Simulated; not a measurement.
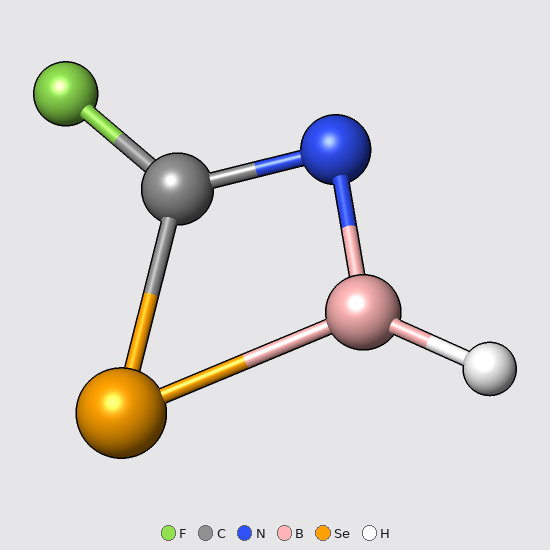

The picture shows the input geometry.

The calculation was set up as follows.

```yaml
crystal:
  periodic: [false, false, false]
  atoms:
    - {symbol: F, position_ang: [1.306078, -1.788395, -0.306432]}
    - {symbol: C, position_ang: [0.552071, -0.741846, -0.141875]}
    - {symbol: N, position_ang: [-0.345956, -0.611363, 0.745581]}
    - {symbol: B, position_ang: [-0.667117, 0.725202, 0.262896]}
    - {symbol: Se, position_ang: [0.667177, 0.840351, -1.246734]}
    - {symbol: H, position_ang: [-1.470152, 1.511951, 0.640362]}
basis:
  gaussian: {orbitals: "6-31G*"}
hamiltonian: {xc: {name: PBE}}
correlation: {method: rpa}
md: {timestep: 1 fs, n_steps: 50, ensemble: nve, temperature: 1500, initial_velocities: maxwell_boltzmann, seed: 274}
```

It was started with:

```sh
dft run in.yaml --threads 2 --pin off --events-out ev --progress --plain --max-ram 4352MiB
```

What the program printed:

```
Error: forces are implemented only for Hartree–Fock and Kohn–Sham states of molecules, for MP2, coupled cluster and FCI on these and for active spaces without a correction or with SC-NEVPT2: ask for no forces
```

The program refused the input.

Cost: the run behind this (6 atoms in its input) lasted 0.05 s of wall time on 2 threads of Arm Neoverse V1. The host was shared with other jobs. The program was a development build.
